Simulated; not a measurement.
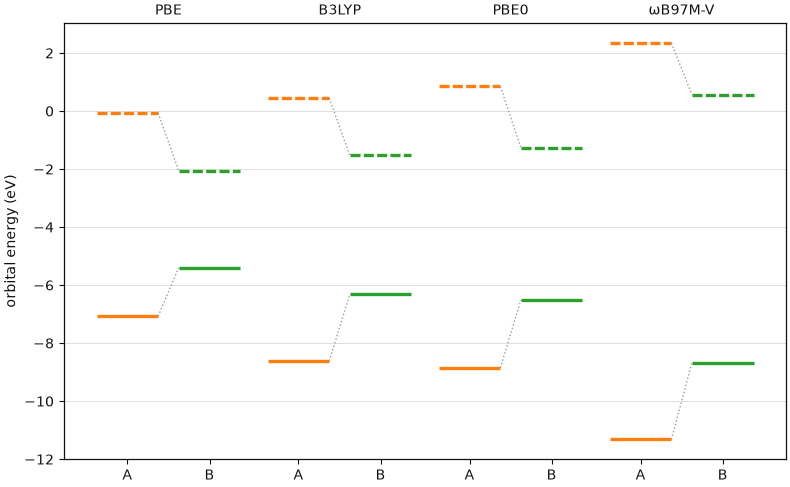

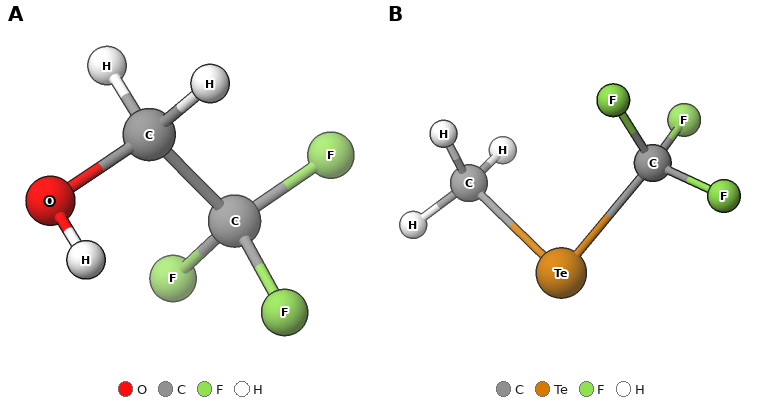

One change: A, C₂H₃F₃O (SMILES OCC(F)(F)F), becomes B, C₂H₃F₃Te (SMILES C[Te]C(F)(F)F). CH₃O (bound through C) on C is replaced by CH₃Te (bound through Te). HOMO (solid) and LUMO (dashed) computed in def2-TZVPP at PBE0-D4/def2-TZVP geometries, both minima by their frequencies, gas phase. Empty levels above zero depend strongly on the basis.

### What does the change do to HOMO and LUMO?

PBE: the HOMO rises by 1.67 eV, the LUMO falls by 1.99 eV, and the separation goes from 7.00 to 3.34 eV. B3LYP: the HOMO rises by 2.30 eV, the LUMO falls by 1.98 eV, and the separation goes from 9.06 to 4.78 eV. PBE0: the HOMO rises by 2.33 eV, the LUMO falls by 2.12 eV, and the separation goes from 9.70 to 5.24 eV. ωB97M-V: the HOMO rises by 2.64 eV, the LUMO falls by 1.78 eV, and the separation goes from 13.66 to 9.24 eV.

### Do the functionals agree on the effect?

They agree on the direction for both levels; the HOMO shift lies between 1.67 and 2.64 eV and the LUMO shift between −2.12 and −1.78 eV, while the separations themselves differ by up to 6.7 eV between functionals.

Known limits of this run: core potentials past krypton; spin-orbit coupling is left out, and with Te it can shift these values.
